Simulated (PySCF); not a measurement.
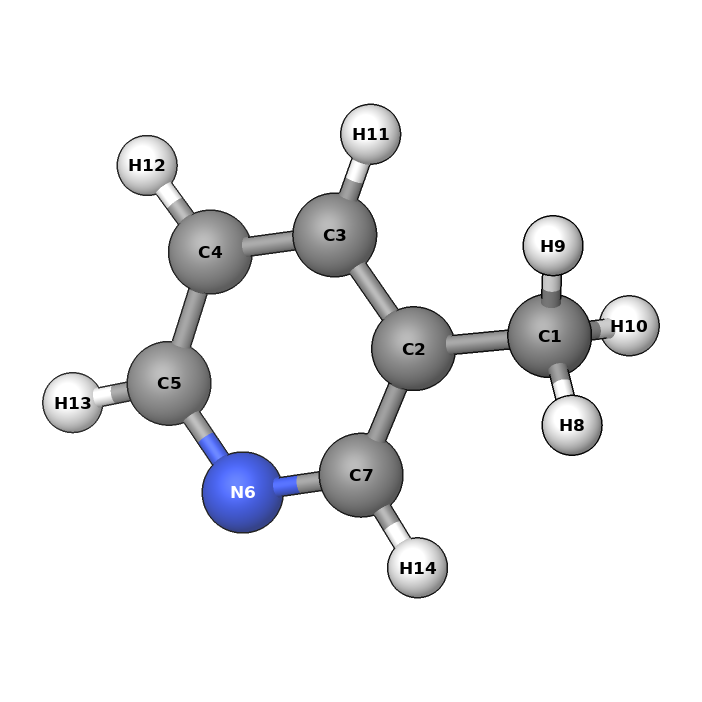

The computed structure is the end point of a GFN2-xTB optimisation. No frequency run is at hand to confirm it as a minimum. Electric field gradients from the ground-state density, B3LYP/pcJ-1 (PySCF 2.14.0), non-relativistic apart from any core potentials.

Give the largest field-gradient component, the quadrupole coupling constant and the asymmetry for 14N at N6 (Q = 20.44 mb), 2H at H8 (Q = 2.86 mb), 2H at H9 (Q = 2.86 mb), 2H at H10 (Q = 2.86 mb), 2H at H11 (Q = 2.86 mb).

| atom | V_zz (a.u.) | e²qQ/h (MHz) | η |
| --- | --- | --- | --- |
| N6 | −1.161 | −5.58 | 0.41 |
| H8 | 0.303 | 0.203 | 0.04 |
| H9 | 0.302 | 0.203 | 0.04 |
| H10 | 0.299 | 0.201 | 0.02 |
| H11 | 0.313 | 0.210 | 0.07 |

Timing: the B3LYP/pcJ-1 indirect spin-spin coupling run behind this (14 atoms in its input) needed 44 s of wall time on one thread (processor not recorded).
